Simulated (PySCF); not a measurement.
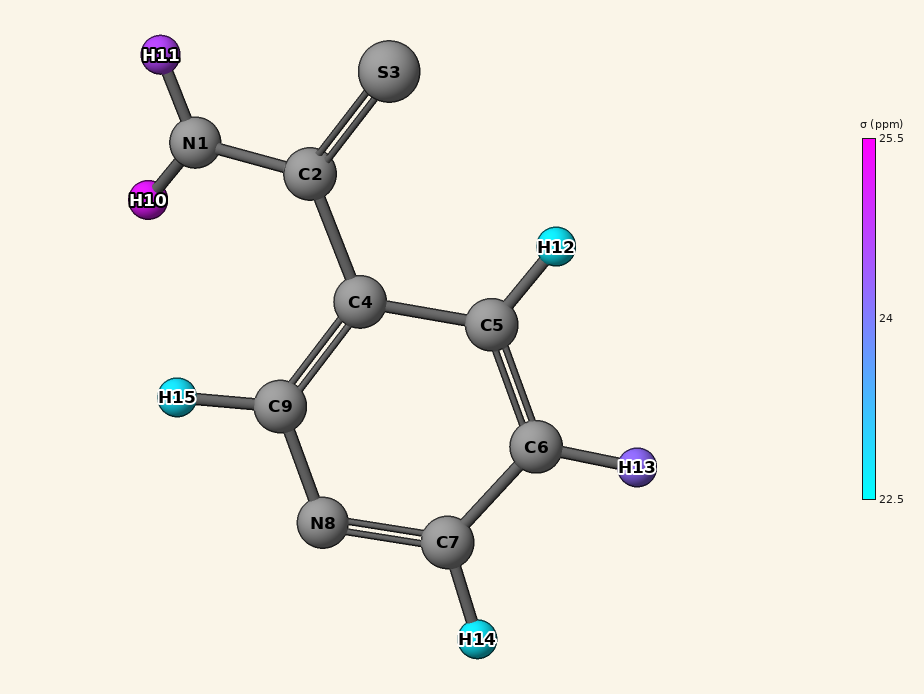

Atoms are coloured by their isotropic NMR shieldings (H only, the others grey). The computed structure is the end point of a GFN2-xTB optimisation. No frequency run is at hand to confirm it as a minimum. Method: GIAO PBE0/pcSseg-1 NMR shielding, non-relativistic, gas phase (PySCF 2.14.0).

> Which H atom is the most shielded (lowest chemical shift)?

H10 (25.19 ppm).

> Which H atom is the least shielded (highest chemical shift)?

H12 (22.71 ppm).

> How wide is the range of H shifts?

2.48 ppm.

List the isotropic NMR shieldings of the H atoms.

| atom | σ (ppm) |
| --- | --- |
| H10 | 25.19 |
| H11 | 24.67 |
| H12 | 22.71 |
| H13 | 24.21 |
| H14 | 22.73 |
| H15 | 22.80 |

Cost: the PBE0/pcSseg-1 NMR shielding run behind this (15 atoms in its input) needed 30 s of wall time on one thread (processor not recorded).
